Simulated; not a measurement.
# ZrC/GaN/HfN: current against voltage, part 4 of 4

Wanted: I(V) for ZrC/GaN/HfN. The lower electrode is ZrC rock salt(111), the upper one HfN rock salt(111); the barrier is GaN zinc blende(111) (whole bilayers). In the first transport cell, after relaxation, the nearest pair of electrode and barrier is C–N at 3.39 Å, at a slant, too long for a bond, at the lower face and N–Ga at 1.99 Å, along the normal, at the upper one. A gap without bonds adds to the barrier. All share a net of side 3.33 Å, which strains the lower electrode by +0.0 %, the upper one by +4.0 % and the barrier by +3.5 %, against typed lattice constants near PBE's. The first steps treat the bulk electrodes alone.

PBE DFT, plane waves, PAW files (the session's first sound run).

So far. Step 4 (Relaxing the interfaces): The largest force component on a free atom ends at 0.024 eV/Å. At one or more of this run's solves the program warned of density in the dipole ramp over its bound, where dipole, forces and levels can be off. Step 5 (The voltage sweep): All 5 points reached self-consistency. On every other mesh point the currents change by up to 50 %. The leads' potential repeats within 35 meV.

### 6. T(E) of the junction

This step: PBE DFT, plane waves, PAW files; ballistic transmission by layer matching between semi-infinite leads.

System of this step: ZrC/GaN/HfN. The cell holds 34 atoms: 8 C, 7 Zr, 10 N, 2 Ga and 7 Hf. Its edges and angles: a = 3.330 Å, b = 3.330 Å, c = 57.880 Å, α = 90.0°, β = 90.0°, γ = 120.0°. Regions: left electrode, 15 atoms (8 C and 7 Zr); barrier, 4 atoms (2 N and 2 Ga); right electrode, 15 atoms (8 N and 7 Hf). Vacuum lies along c.

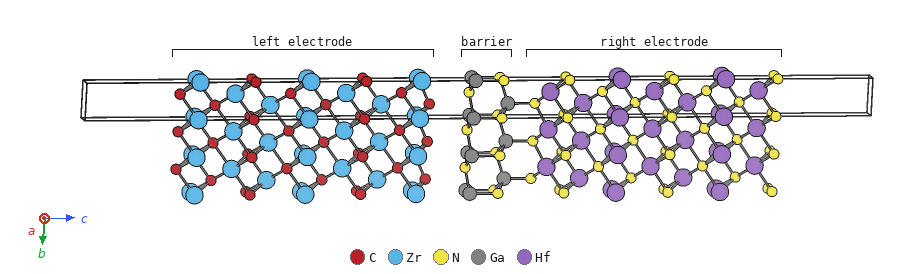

The cell of this step (carbon red, zirconium blue, nitrogen yellow, gallium grey, hafnium purple). Bonds to atoms that aren't drawn are left out. 1×3×1 cells are drawn. Some periodic images of atoms are drawn too.

The relaxed core is set between ideal electrode layers (this cell holds 4 atomic planes between the electrodes; where that differs from the relaxed slab, whole periods were copied in or cut out without a new relaxation), which the solver continues as semi-infinite leads. A wide energy window on a coarse mesh (12×12) shows where the Fermi level lies against the barrier's bands; the projected density of states shows how far the metals' states reach in.

File input.yaml:

```yaml
crystal:
  lattice:
    - [3.33, 0.0, 0.0]
    - [-1.665, 2.8838645946, 0.0]
    - [0.0, 0.0, 57.8795439439]
  atoms:
    - { symbol: C, position: [0.66666667, 0.33333333, 0.1209408285] }
    - { symbol: Zr, position: [0.0, 0.0, 0.1444261161] }
    - { symbol: C, position: [0.33333333, 0.66666667, 0.1679114036] }
    - { symbol: Zr, position: [0.66666667, 0.33333333, 0.1913966912] }
    - { symbol: C, position: [0.0, 0.0, 0.2148819787] }
    - { symbol: Zr, position: [0.33333333, 0.66666667, 0.2383672663] }
    - { symbol: C, position: [0.66666667, 0.33333333, 0.2618525538] }
    - { symbol: Zr, position: [0.0, 0.0, 0.2853378414] }
    - { symbol: C, position: [0.33333333, 0.66666667, 0.3088231289] }
    - { symbol: Zr, position: [0.66666667, 0.33333333, 0.3323084165] }
    - { symbol: C, position: [0.0, 0.0, 0.355793704] }
    - { symbol: Zr, position: [0.33333333, 0.66666667, 0.3792789916] }
    - { symbol: C, position: [0.66666667, 0.33333333, 0.4027642791] }
    - { symbol: Zr, position: [0.0, 0.0, 0.4262495667] }
    - { symbol: C, position: [0.33333333, 0.66666667, 0.4404700145] }
    - { symbol: "N", position: [0.66666667, 0.33333333, 0.4886564619] }
    - { symbol: Ga, position: [0.0, 0.0, 0.4945321369] }
    - { symbol: "N", position: [0.0, 0.0, 0.5304732719] }
    - { symbol: Ga, position: [0.33333333, 0.66666667, 0.5405114034] }
    - { symbol: "N", position: [0.33333333, 0.66666667, 0.574964117] }
    - { symbol: Hf, position: [0.66666667, 0.33333333, 0.5921796223] }
    - { symbol: "N", position: [0.0, 0.0, 0.6142472799] }
    - { symbol: Hf, position: [0.33333333, 0.66666667, 0.6363149375] }
    - { symbol: "N", position: [0.66666667, 0.33333333, 0.6583825951] }
    - { symbol: Hf, position: [0.0, 0.0, 0.6804502528] }
    - { symbol: "N", position: [0.33333333, 0.66666667, 0.7025179104] }
    - { symbol: Hf, position: [0.66666667, 0.33333333, 0.724585568] }
    - { symbol: "N", position: [0.0, 0.0, 0.7466532257] }
    - { symbol: Hf, position: [0.33333333, 0.66666667, 0.7687208833] }
    - { symbol: "N", position: [0.66666667, 0.33333333, 0.7907885409] }
    - { symbol: Hf, position: [0.0, 0.0, 0.8128561986] }
    - { symbol: "N", position: [0.33333333, 0.66666667, 0.8349238562] }
    - { symbol: Hf, position: [0.66666667, 0.33333333, 0.8569915138] }
    - { symbol: "N", position: [0.0, 0.0, 0.8790591715] }
kpoints:
  mp_grid: { grid: [12, 12, 1] }
scf:
  occupations: { method: fermi_dirac, width: 0.1 }
  max_iter: 150
hamiltonian:
  xc: pbe
output:
  transmission:
    kmesh: [12, 12]
    e_range: [-2.5, 2.5]
    de: 0.1
    leads: [[6, 8], [26, 28]]
  dos: { projected: true, e_range: [-6, 5], de: 0.05 }
  write_potential: true
  write_density: true
  volumetric_format: npy
```

The run is started by

```bash
$ dft run input.yaml --threads 4 --pin off --max-ram 16384MiB --backend cpu --events-out ev --progress --plain --runs-dir out
```

Numbers of over 12 decimals in the logs are rounded to 6 here.

What it wrote:

```text
[...]
Crystal: 34 atoms, lattice volume = 555.833 Å³
Basis set: ecut = 420 eV, 11005 PW (Γ)
Bands: 225, of which v1, the nominal top of the filled ones, is band 187 counted from 1 (186 counted from 0)
Symmetry: 6 space group operations
[...]
k-points: 19 of 144 (time reversal used)
[...]
SCF iter   1: F=—  HF=-152774.859670 eV  |F-HF|=—  |Δ(HF+E_count)|=         —  Δρ=1.17e-2  dr2=1.62e1  ethr=1.77e-3  ⟨swp⟩=6.9  Hψ=17389  notcnv=0  defer=129
[...]
SCF iter  14: F=-152774.615941 eV  HF=-152774.615941 eV  |F-HF|=2.81e-8  |Δ(HF+E_count)|=   4.16e-9  Δρ=1.19e-6  dr2=3.06e-8  ethr=2.67e-11  ⟨swp⟩=14.7  Hψ=16239  notcnv=0
SCF 1 converged in 14 iterations: F = -152774.615941 eV  dr2 = 3.06e-8
[...]
transmission: 100 of 988 steps passed
transmission: 198 of 988 steps passed
[...]
transmission: 988 of 988 steps passed
[...]
SCF converged after 14 iterations
Free energy (F): -152774.615941 eV
[...]
Internal energy: -152774.083225 eV  (E = F + TS)
E sigma→0 (E₀):  -152774.349583 eV
Entropy (-TS):   -0.532717 eV (-15.668 meV/atom)
Fermi energy:    10.832449 eV
[...]
--- Band table (eV; the first three rows and the last of 19) ---
  k-point 0: bands = [... 183 lower, 10.9240, 10.9673, 10.9673, 10.9681, 11.0262, 11.2803, 11.2803, 11.3293, ... 34 higher]
  k-point 1: bands = [... 183 lower, 10.7085, 10.7250, 10.8818, 11.0133, 11.0583, 11.1921, 11.2881, 11.3016, ... 34 higher]
  k-point 2: bands = [... 183 lower, 10.5528, 10.6514, 10.7165, 10.9626, 11.0400, 11.0650, 11.1445, 11.2169, ... 34 higher]
  k-point 18: bands = [... 183 lower, 10.5945, 10.6529, 10.7038, 11.0118, 11.2980, 11.3162, 11.3171, 11.8474, ... 34 higher]
--- Transmission ---
  basis      : 85 plane waves across, 52 finite elements along
  points     : 19, standing for a mesh of 12 x 12
  energies   : 51 from -2.500000 to 2.500000 eV about the Fermi level, 0.100000 eV apart; the leads are filled to 0.000000 eV, and channels, transmission and decay are at 0.000000 eV
  crystal 0  : Zr1C1, at the sites [6, 8], period 2.7186 Å, over 19.03 Å; its Hamiltonian steps by up to 52.6 meV: too much for a lead, lay more layers or, if its atoms are ordered, name the step of that order
    offset         : up to 0.0000 Å between an atom of the period and one for which it stands
    channels       : 2.500000e-1 a spin
    conductance    : none, the energies end too early or step too widely for 300 K: set another output.transmission.e_range or a lower de, or, where they end at an eighth of basis.ecutwfc, a higher one
    slowest decay  : 0.0425 /Å at (0.1667, 0.0000)
  crystal 1  : N1Hf1, at the sites [26, 28], period 2.5545 Å, over 17.88 Å; its Hamiltonian steps by up to 63.4 meV: too much for a lead, lay more layers or, if its atoms are ordered, name the step of that order
[...]
channels       : 1.326389e0 a spin
[...]
slowest decay  : 0.2002 /Å at (0.3333, 0.3333)
  junction   : crystal 0 to crystal 1, 16.37 to 42.07 Å
    transmission   : 1.005726e-1 a spin
[...]
```

Elapsed: 4.4 min, on 4 threads of Arm Neoverse V1, shared host; peak memory 4.3 GiB.

Numbers from this step:

| Quantity | Value |
| --- | --- |
| free energy | -152774.6159 eV |
| Fermi energy | 10.83 eV |
| level to which the leads are filled | 0 eV from the Fermi level |
| transmission at the Fermi level (a spin, zone mean) | 0.1006 |
| channels of the lower lead | 0.25 |
| channels of the upper lead | 1.326 |
| potential step in the lower lead | 52.6 meV |
| potential step in the upper lead | 63.4 meV |

One spin. The transmission, zone mean by energy, zero at the Fermi level:

```csv
energy (eV),"transmission, zone mean"
-2.50,0.0165
-2.30,0.150
-2.10,0.226
-1.70,0.0488
-1.30,0.0205
-1.00,0.0191
-0.70,0.0505
-0.60,0.0221
-0.20,0.0405
0.00,0.101
0.10,0.105
0.20,0.0350
0.60,0.00397
1.00,0.00202
1.30,0.00136
1.70,9.4e-4
2.10,0.00459
2.50,0.0175
```

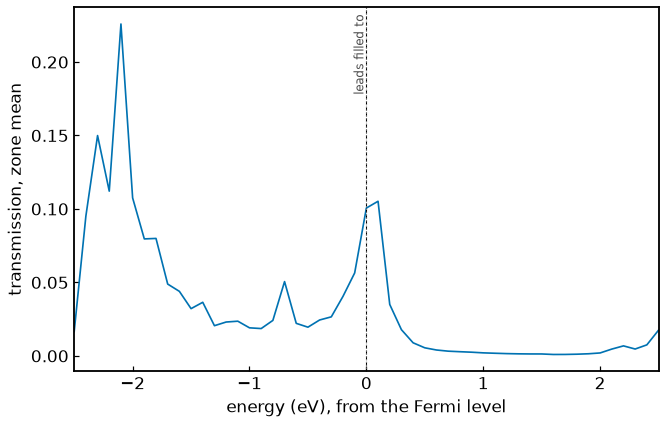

Transmission, zone mean, plotted against energy.

One spin. Open channels, zone mean against energy, zero at the Fermi level:

```csv
energy (eV),lower lead,upper lead
-2.500,1.83,0.271
-2.000,1.94,0.396
-1.500,1.42,0.729
-1.000,0.917,0.812
-0.500,0.583,1.12
0.000,0.25,1.33
0.500,0.542,1.54
1.000,0.938,1.83
1.500,1.12,1.79
2.000,1.29,2.06
2.500,1.5,2.65
```

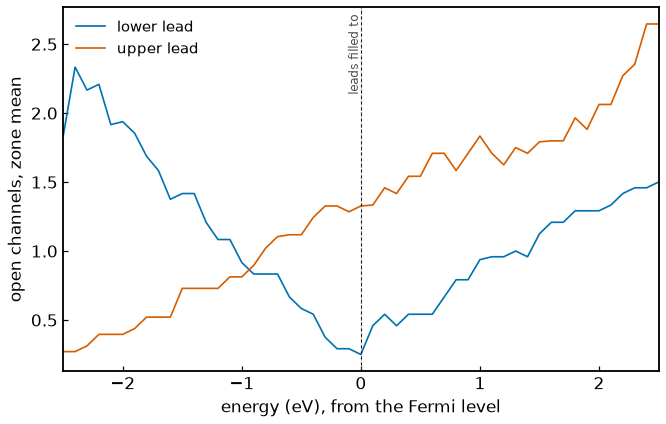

Open channels, zone mean, plotted against energy.

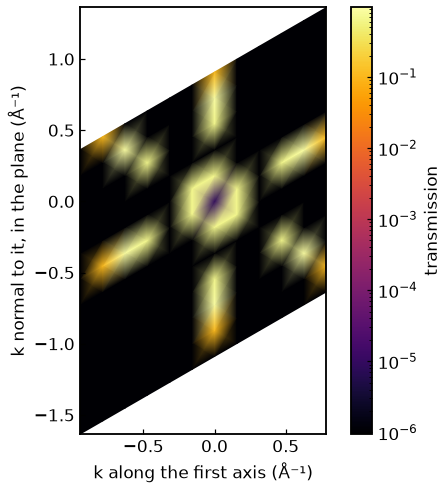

Transmission over k1 and k2. At 0.0000 eV from the Fermi level; zeros and values more than six decades under the largest are shown at that floor.

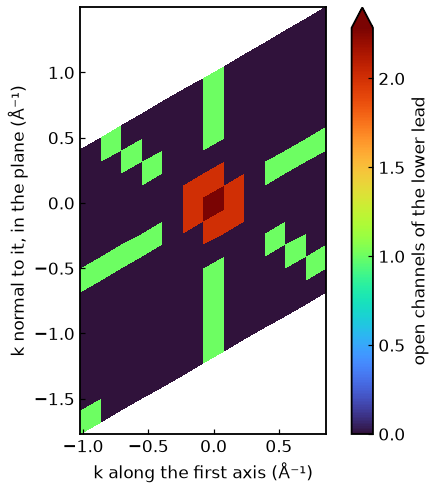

Open channels of the lower lead over k1 and k2. At 0.0000 eV from the Fermi level.

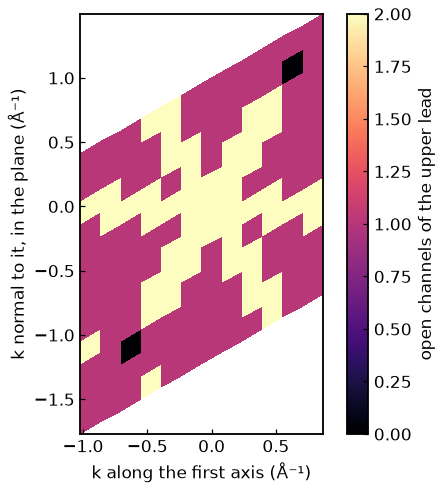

Open channels of the upper lead over k1 and k2. At 0.0000 eV from the Fermi level.

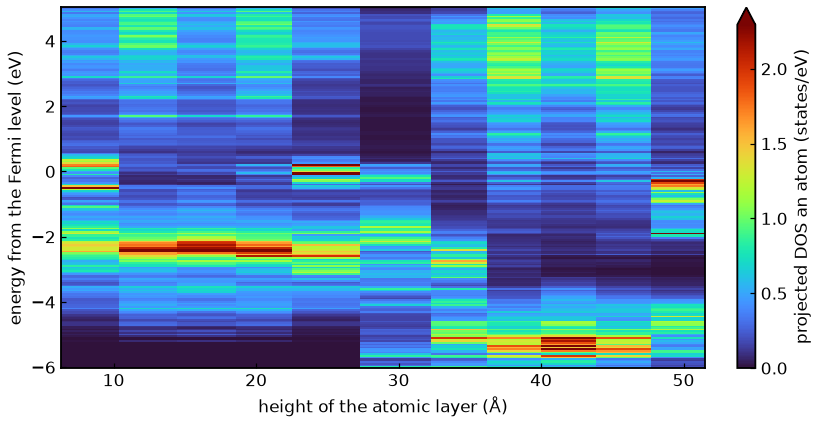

Projected DOS an atom over height of the atomic layer and energy from the Fermi level. Layers: C Zr C Zr C Zr C Zr C Zr C Zr C Zr C GaN N Ga N Hf N Hf N Hf N Hf N Hf N Hf N Hf N; projections on atoms miss part of the total, and the computed bands can run out at the top of the range; a column is the mean of 3 neighbouring layers, the last of those left over.

At the Fermi level the transmission is 0.10, as a zone mean for one spin on this coarse mesh. At the Fermi level the layers of this cell's barrier hold from 0.065 to 0.80 states an eV and atom: none is empty there, through tails of the electrodes' states or through bands of its own. In the worse lead the potential repeats within 63 meV, which the program flags as too much for a lead, so G carries that doubt.

### 7. A repeat with changed settings

This step: PBE DFT, plane waves, PAW files; current against voltage, self-consistent between two reservoirs; changed: output.current_voltage.bias = [].

System of this step: ZrC/GaN/HfN. The cell holds 37 atoms: 8 Zr, 8 C, 11 N, 2 Ga and 8 Hf. Its edges and angles: a = 3.330 Å, b = 3.330 Å, c = 61.793 Å, α = 90.0°, β = 90.0°, γ = 120.0°. Regions: left electrode, 16 atoms (8 Zr and 8 C); barrier, 4 atoms (2 N and 2 Ga); right electrode, 17 atoms (9 N and 8 Hf). Vacuum lies along c.

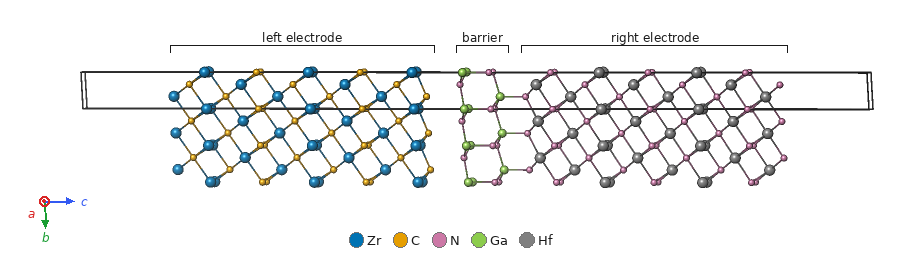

The cell of this step (zirconium blue, carbon orange, nitrogen pink, gallium green, hafnium grey). 1×3×1 cells are drawn. Some periodic images of atoms are drawn too.

The setting was drawn as a possible misstep, on purpose. Where the input is shown as a difference, that is against the step before, not the twin.

File input.yaml:

```yaml
crystal:
  lattice:
    - [3.33, 0.0, 0.0]
    - [-1.665, 2.8838645946, 0.0]
    - [0.0, 0.0, 61.7933935958]
  atoms:
    - { symbol: Zr, position: [0.33333333, 0.66666667, 0.1132807181] }
    - { symbol: C, position: [0.66666667, 0.33333333, 0.1352785022] }
    - { symbol: Zr, position: [0.0, 0.0, 0.1572762863] }
    - { symbol: C, position: [0.33333333, 0.66666667, 0.1792740705] }
    - { symbol: Zr, position: [0.66666667, 0.33333333, 0.2012718546] }
    - { symbol: C, position: [0.0, 0.0, 0.2232696387] }
    - { symbol: Zr, position: [0.33333333, 0.66666667, 0.2452674228] }
    - { symbol: C, position: [0.66666667, 0.33333333, 0.267265207] }
    - { symbol: Zr, position: [0.0, 0.0, 0.2892629911] }
    - { symbol: C, position: [0.33333333, 0.66666667, 0.3112607752] }
    - { symbol: Zr, position: [0.66666667, 0.33333333, 0.3332585593] }
    - { symbol: C, position: [0.0, 0.0, 0.3552563435] }
    - { symbol: Zr, position: [0.33333333, 0.66666667, 0.3772541276] }
    - { symbol: C, position: [0.66666667, 0.33333333, 0.3992519117] }
    - { symbol: Zr, position: [0.0, 0.0, 0.4212496958] }
    - { symbol: C, position: [0.33333333, 0.66666667, 0.4345694536] }
    - { symbol: "N", position: [0.66666667, 0.33333333, 0.4797038836] }
    - { symbol: Ga, position: [0.0, 0.0, 0.4852074071] }
    - { symbol: "N", position: [0.0, 0.0, 0.5188721143] }
    - { symbol: Ga, position: [0.33333333, 0.66666667, 0.528274454] }
    - { symbol: "N", position: [0.33333333, 0.66666667, 0.5605450129] }
    - { symbol: Hf, position: [0.66666667, 0.33333333, 0.5766701281] }
    - { symbol: "N", position: [0.0, 0.0, 0.5973400717] }
    - { symbol: Hf, position: [0.33333333, 0.66666667, 0.6180100153] }
    - { symbol: "N", position: [0.66666667, 0.33333333, 0.6386799589] }
    - { symbol: Hf, position: [0.0, 0.0, 0.6593499025] }
    - { symbol: "N", position: [0.33333333, 0.66666667, 0.680019846] }
    - { symbol: Hf, position: [0.66666667, 0.33333333, 0.7006897896] }
    - { symbol: "N", position: [0.0, 0.0, 0.7213597332] }
    - { symbol: Hf, position: [0.33333333, 0.66666667, 0.7420296768] }
    - { symbol: "N", position: [0.66666667, 0.33333333, 0.7626996204] }
    - { symbol: Hf, position: [0.0, 0.0, 0.783369564] }
    - { symbol: "N", position: [0.33333333, 0.66666667, 0.8040395076] }
    - { symbol: Hf, position: [0.66666667, 0.33333333, 0.8247094511] }
    - { symbol: "N", position: [0.0, 0.0, 0.8453793947] }
    - { symbol: Hf, position: [0.33333333, 0.66666667, 0.8660493383] }
    - { symbol: "N", position: [0.66666667, 0.33333333, 0.8867192819] }
kpoints:
  mp_grid: { grid: [12, 12, 1] }
scf:
  occupations: { method: fermi_dirac, width: 0.1 }
  max_iter: 150
hamiltonian:
  xc: pbe
output:
  current_voltage:
    bias: []
    kmesh: [18, 18]
    leads: [[6, 8], [28, 30]]
    electrode_ends: [15, 20]
  write_potential: true
  write_density: true
  volumetric_format: npy
```

What it wrote:

```text
Error: invalid value for `output.current_voltage.bias`: must list at least one voltage
```

The job ended after 0.09 s (4 threads; peak memory 0.093 GiB).

The program refused the input before any cycle.

The program's message: “Error: invalid value for `output.current_voltage.bias`: must list at least one voltage”

The change that led to it: output.current_voltage.bias = [].

### 8. What came out

* conductance at zero bias: 7.7e13 S/m²
* current density at -1.2 V: -2.5e13 A/m²
* current density at -0.2 V: -1.3e13 A/m²
* current density at +0.2 V: 1.4e13 A/m²
* current density at +1.2 V: 8.3e13 A/m²

What this shows: At 1.2 V the junction carries 8.3e13 A/m². Against the linear law (zero-bias conductance times bias) the currents are 0.27 (-1.2 V), 0.87 (-0.2 V), 0.89 (+0.2 V) and 0.90 (+1.2 V) times as large. At the Fermi level the layers of the barrier in the wide-window run (4 planes) hold from 0.065 to 0.80 states an eV and atom: none is empty there, through tails of the electrodes' states or through bands of its own. The forward current is 1.0 times the reverse one at ±0.2 V and 3.4 times the reverse one at ±1.2 V. On every other mesh point the current differs by up to 50 %, and the leads' misfit reaches 35 meV; ratios near 1 within such errors aren't resolved. At -1.2 V, -0.2 V and +0.2 V states bound at the junction, filled by the side they lie on, hold more charge than the bias moved, so the potential there rests on that rule. Between 83 and 93 % of the bias drops across the junction. No spin-orbit coupling, phonons, disorder or image charges enter; the interfaces are ordered, one cell wide and lattice-matched by strain. Semilocal gaps are too small, which can bring a band edge of the barrier nearer to the Fermi level than it is.

[Logs are printed without paths, hosts, clocks, repeated set-up lines and the standing remarks that a program may print on its own settings, such as how far it seeks lower states.]

[Hosts, paths, dates, database ids (printed as entryN), source tags and the programs' standing remarks are cut or masked in the printed files.]
